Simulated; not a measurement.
BiS (4 atoms in the cell), run with an electronic-structure code.

```
crystal:
  lattice:
    - [4.25315226899, 0.0, 0.0]
    - [-2.126576134495, 3.683337911109, 0.0]
    - [0.0, 0.0, 6.9376951447]
  atoms:
    - { symbol: Bi, position: [0.0, 0.0, 0.0] }
    - { symbol: Bi, position: [0.0, 0.0, 0.5] }
    - { symbol: S, position: [0.3333333333333, 0.6666666666667, 0.25] }
    - { symbol: S, position: [0.6666666666667, 0.3333333333333, 0.75] }
basis:
  ecutwfc: 420
  ecutrho_ratio: 4
kpoints:
  mp_grid: { grid: [10, 10, 6] }
hamiltonian:
  xc: pbe
  hubbard: { sites: [{ species: S, l: p, u_eff: 40.0 }] }
scf:
  occupations: { method: gaussian, width: 0.05 }
  max_iter: 80
output:
  forces: true
  stress: true
```

Launched with:
```bash
dft run input.yaml --threads 2 --pin off --max-ram 2662MiB --backend cpu --events-out ev --progress --plain --runs-dir out
```

**What does the convergence history look like?**

It converged, after 8 iterations. The residual falls at every step. From the first spectrum the program read the system as an insulator and chose the Resta preconditioner. The input holds a fault (an enormous or negative U). The SCF closed all the same, which doesn't make the results meaningful for the real system.

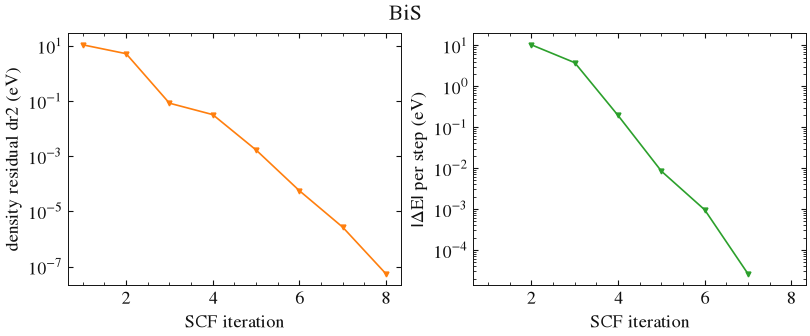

SCF iterations of a calculation: density residual dr2, step-to-step change of the Harris–Foulkes energy. Energy differences below 3 × 10⁻⁶ eV aren't drawn.

Run time: the run behind this (4 atoms in its input) took 5.1 s of wall time on 2 threads of Arm Neoverse V2, with a peak memory of 0.51 GiB. The host was shared with other jobs. The program was a development build.
